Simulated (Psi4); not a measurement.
# SiCNF2 (SMILES N#C[Si](F)F): U-wB97X-V/aug-cc-pVDZ

What is the vertical ionisation energy of SiCNF2 at U-wB97X-V/aug-cc-pVDZ? 

Program for the calculation: Psi4 1.11.

4 further runs of the same task are left out: 4 set aside as unsound or not needed.

### Step 1. The system as given

SiCNF2 has 5 atoms, charge 0, and is taken as a doublet. As SMILES, `N#C[Si](F)F`. The shape is that of a PBE0-D4/def2-TZVP optimisation.

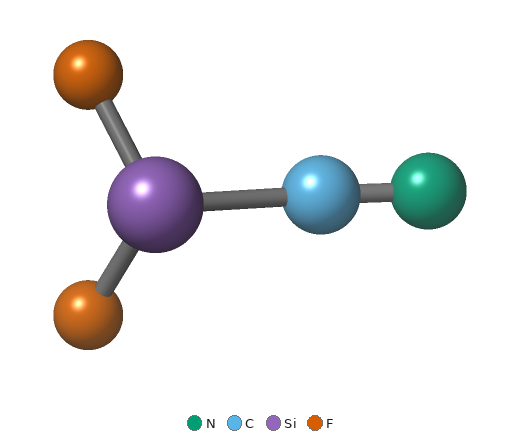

The structure, seen from a chosen angle (nitrogen teal, carbon blue, silicon purple, fluorine orange).

### Step 2. The energy at U-wB97X-V/aug-cc-pVDZ

calc.dat reads:

```
memory 2.2 GB

molecule system {
  0 2
  N      1.426100    -1.103800     1.364300
  C      0.743000    -0.566400     0.607500
  Si    -0.192800     0.214100    -0.773500
  F     -1.655600    -0.382400    -0.757500
  F     -0.270900     1.764900    -0.482300
  symmetry c1
  no_reorient
  no_com
}

set basis aug-cc-pVDZ
set reference uks
set puream true
set e_convergence 1e-09
set d_convergence 1e-08
set scf_type pk
set dft_radial_points 99
set dft_spherical_points 590
set maxiter 100

result = energy("wb97x-v")
```

Started as:

```sh
psi4 calc.dat calc.out -n 1
```

calc.out:

```text
[...]
  Running in c1 symmetry.
[...]
  Nuclear repulsion =  200.026103011271260
[...]
  Multiplicity = 2
[...]
  Nalpha       = 23
  Nbeta        = 22
[...]
    Number of basis functions: 119
[...]
   @UKS iter   1:  -581.75169849790132   -8.80152e-01   5.52384e-03 ADIIS/DIIS
[...]
   @UKS iter  17:  -581.97302739110705   -7.38964e-12   7.93114e-09 DIIS
[...]
   @S^2 Observed:                7.516866268E-01
[...]
    Orbital Energies [Eh]
    ---------------------
    Alpha Occupied:
       1A    -66.309892     2A    -24.832054     3A    -24.832050
       4A    -14.472560     5A    -10.339865     6A     -5.537540
       7A     -3.888899     8A     -3.888875     9A     -3.887080
      10A     -1.389204    11A     -1.369751    12A     -1.074761
      13A     -0.771013    14A     -0.675078    15A     -0.659822
      16A     -0.629502    17A     -0.596347    18A     -0.595975
      19A     -0.579816    20A     -0.514176    21A     -0.491821
      22A     -0.488290    23A     -0.378789
    Alpha Virtual:
      24A      0.022250    25A      0.022664    26A      0.050381
[...]
  @UKS Final Energy:  -581.97302739110705
   => Energetics <=
    Nuclear Repulsion Energy =            200.0261030112712604
    One-Electron Energy =               -1201.3902747731585805
    Two-Electron Energy =                 458.6712798601919872
    DFT Exchange-Correlation Energy =     -39.4666920141726223
    Empirical Dispersion Energy =           0.0000000000000000
    VV10 Nonlocal Energy =                  0.1865565247607902
    Total Energy =                       -581.9730273911070526
[...]
 Multipole Moments:
 ------------------------------------------------------------------------------------
     Multipole            Electronic (a.u.)      Nuclear  (a.u.)        Total (a.u.)
 ------------------------------------------------------------------------------------
 L = 1.  Multiply by 2.5417464519 to convert [e a0] to [Debye]
 Dipole X            :         10.3558202          -10.5767971           -0.2209769
 Dipole Y            :         -7.9011164            8.1539793            0.2528629
 Dipole Z            :         15.7532587          -16.6146611           -0.8614024
 Magnitude           :                                                    0.9245456
[...]
```

Wall time 2 min (1 thread of AMD EPYC 7B13 (Zen 3), shared host); peak memory 0.93 GiB.

### Step 3. The singlet cation

cf2nsi.xyz reads:

```xyz
5
CF2NSi
N      1.426100    -1.103800     1.364300
C      0.743000    -0.566400     0.607500
Si    -0.192800     0.214100    -0.773500
F     -1.655600    -0.382400    -0.757500
F     -0.270900     1.764900    -0.482300
```

run_ase.py reads:

```python
import numpy as np
from ase.calculators.psi4 import Psi4
from ase.io import read

atoms = read('cf2nsi.xyz')
calc = Psi4(atoms=atoms, method='wb97x-v', basis='aug-cc-pVDZ', memory='2200MB', num_threads=1, charge=1, multiplicity=1, label='psi4-calc')
calc.psi4.set_options({'puream': True, 'e_convergence': 1e-09, 'd_convergence': 1e-08, 'scf_type': 'pk', 'dft_radial_points': 99, 'dft_spherical_points': 590})
atoms.calc = calc

print(f'energy: {atoms.get_potential_energy():.6f} eV')
```

Started as:

```sh
python run_ase.py
```

psi4-calc.dat:

```text
[...]
  Running in c1 symmetry.
[...]
  Nuclear repulsion =  200.026103011271232
[...]
  Multiplicity = 1
[...]
  Nalpha       = 22
  Nbeta        = 22
[...]
    Number of basis functions: 119
[...]
   @RKS iter   1:  -581.39469644749011   -5.23150e-01   5.24953e-03 DIIS/ADIIS
[...]
   @RKS iter  14:  -581.58631471813533   -1.59162e-12   4.16052e-09 DIIS
[...]
    Orbital Energies [Eh]
    ---------------------
    Doubly Occupied:
       1A    -66.648575     2A    -25.094336     3A    -25.094329
       4A    -14.710771     5A    -10.579270     6A     -5.866893
       7A     -4.221560     8A     -4.216747     9A     -4.214652
      10A     -1.640351    11A     -1.619984    12A     -1.299867
      13A     -1.017278    14A     -0.918948    15A     -0.903978
      16A     -0.871430    17A     -0.838058    18A     -0.836793
      19A     -0.824383    20A     -0.722502    21A     -0.707984
      22A     -0.707672
[...]
  @RKS Final Energy:  -581.58631471813533
   => Energetics <=
    Nuclear Repulsion Energy =            200.0261030112712319
    One-Electron Energy =               -1189.5183078696677512
    Two-Electron Energy =                 446.9907153017546761
    DFT Exchange-Correlation Energy =     -39.2687875727222533
    Empirical Dispersion Energy =           0.0000000000000000
    VV10 Nonlocal Energy =                  0.1839624112287297
    Total Energy =                       -581.5863147181352133
[...]
 Multipole Moments:
 ------------------------------------------------------------------------------------
     Multipole            Electronic (a.u.)      Nuclear  (a.u.)        Total (a.u.)
 ------------------------------------------------------------------------------------
 L = 1.  Multiply by 2.5417464519 to convert [e a0] to [Debye]
 Dipole X            :         -1.1815883            1.5428249            0.3612366
 Dipole Y            :          1.0811050           -1.0932037           -0.0120987
 Dipole Z            :         -2.4902872            0.7669656           -1.7233216
 Magnitude           :                                                    1.7608167
[...]
```

Standard output:

```text
energy: -15825.769716 eV
```

Wall time 94 s (1 thread of AMD EPYC 7B13 (Zen 3), shared host); peak memory 0.96 GiB.

### Step 4. Outcome

At U-wB97X-V/aug-cc-pVDZ:

| quantity | value |
| --- | --- |
| doublet SiCNF2: total energy | -581.97303 Eh |
| doublet SiCNF2: dipole moment | 2.35 D |
| doublet SiCNF2: HOMO energy (highest over α and β) | -10.31 eV |
| doublet SiCNF2: LUMO energy (lowest over α and β) | -2.14 eV |
| doublet SiCNF2: ⟨S²⟩ | 0.752 |
| singlet cation: total energy | -581.58631 Eh |
| singlet cation: HOMO energy | -19.26 eV |
| singlet cation: LUMO energy | -10.59 eV |
| singlet cation: HOMO–LUMO gap | 8.66 eV |
| vertical ionisation energy (to the singlet cation) | 10.523 eV |

Removing an electron at fixed nuclei costs 10.52 eV (243 kcal/mol). Only the singlet of the ionised species was computed; a triplet could lie lower.
